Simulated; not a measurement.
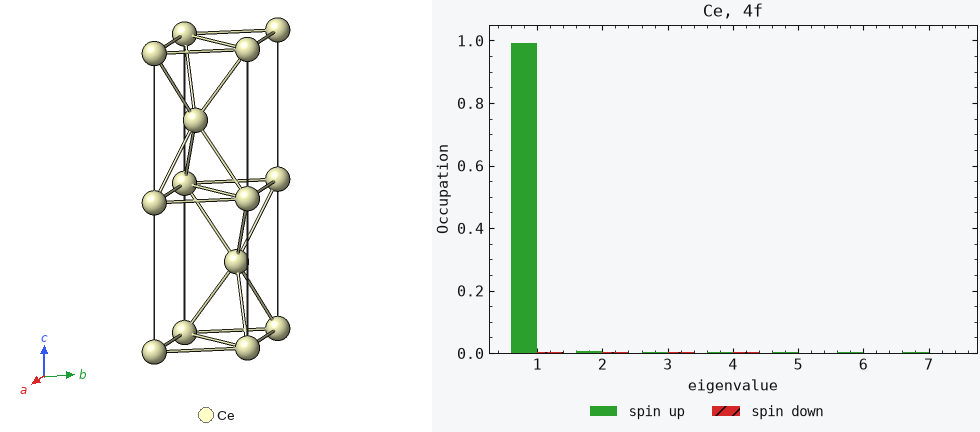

Eigenvalues of the local occupation matrix of the f shell (Löwdin-orthogonalised atomic projectors). The structure is drawn too. System: Ce, space group P6_3/mmc (No. 194), 4 atoms in the cell, dhcp type. DFT PBE+U, scalar-relativistic, plane waves, PAW, Ueff = 5 eV on Ce f, spin-polarised, 6×6×2 k mesh, 600 eV cutoff.

Counting eigenvalues over 0.6 as filled, Ce has 1 filled f state (f¹), 1 up and 0 down; the eigenvalues sum to 1.0.

The run may have settled in a state above the lowest, so this need not be the ground state. The k mesh is coarse for this system.

Time and hardware: the PBE+U single point behind this (4 atoms in its input) needed 76 s of wall time on 4 threads (processor not recorded). The program was a development build.
